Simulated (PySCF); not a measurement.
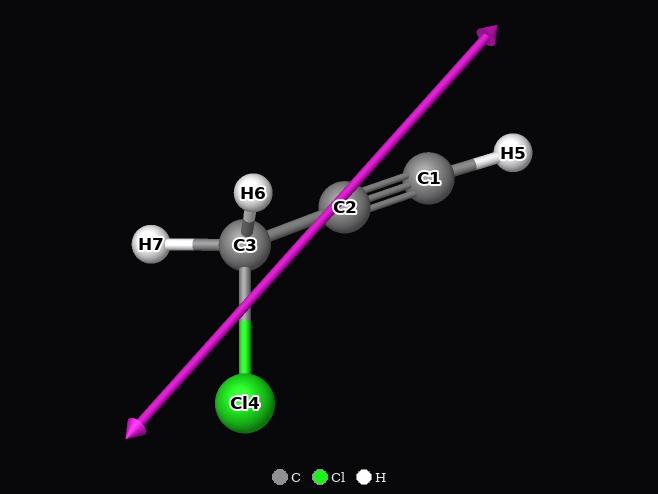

The double arrow shows the direction of the transition dipole to excited singlet state 2 (its length means nothing). Geometry: a frame of a GFN2-xTB molecular-dynamics simulation, not a minimum. Properties computed with TDDFT PBE0/def2-SVPD, vertical, gas phase, core orbitals frozen in the response (PySCF 2.14.0).

Question. How is the transition polarised?

Answer. Close to the long direction C1···Cl4.

Question. Give its energy, strength and character.

Answer. 6.35 eV (195 nm), oscillator strength 0.059, mainly HOMO−1 → LUMO (weight 0.67); transition dipole 1.56 D.

Cost: the TDDFT PBE0/def2-SVPD run behind this (7 atoms in its input) needed 19 s (wall time) on one thread (processor not recorded).
